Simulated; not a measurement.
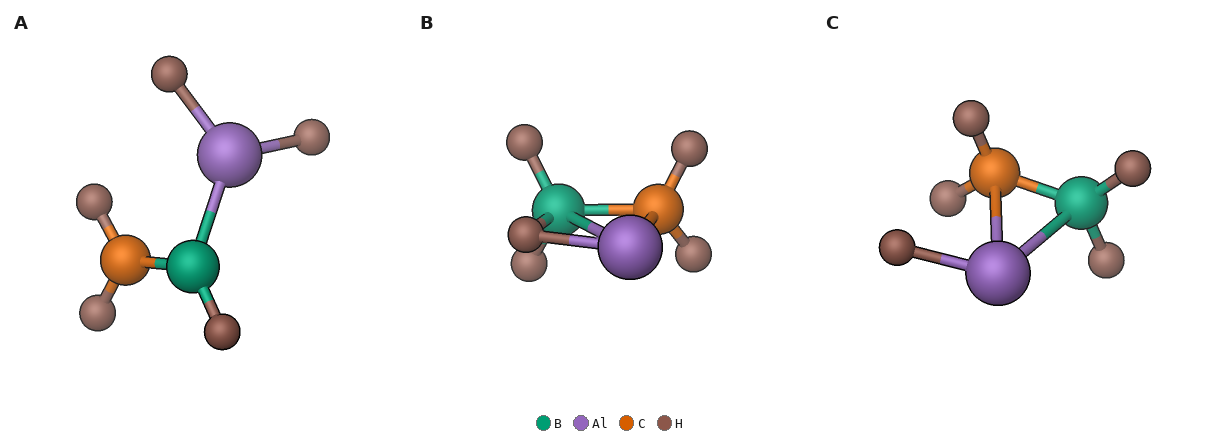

3 stationary structures of one formula. State: charge −1, singlet. Geometries: PBE-D4/def2-SVPD. Electronic energies: PBE-D4/def2-SVPD, without zero-point energy. No frequency run is at hand to confirm each as a minimum. Each is one conformer, not always the lowest.

Rank them by energy, lowest first.

Answer. B is lowest (Cs); C lies 60.8 kJ/mol above it (Cs), A lies 75.1 kJ/mol above it (C1).

Time and hardware: 3 timed runs behind this (inputs of 8 atoms) needed 12 to 30 s of wall time each, on 2 threads of Arm Neoverse V1. The hosts were shared, and the program was a development build.
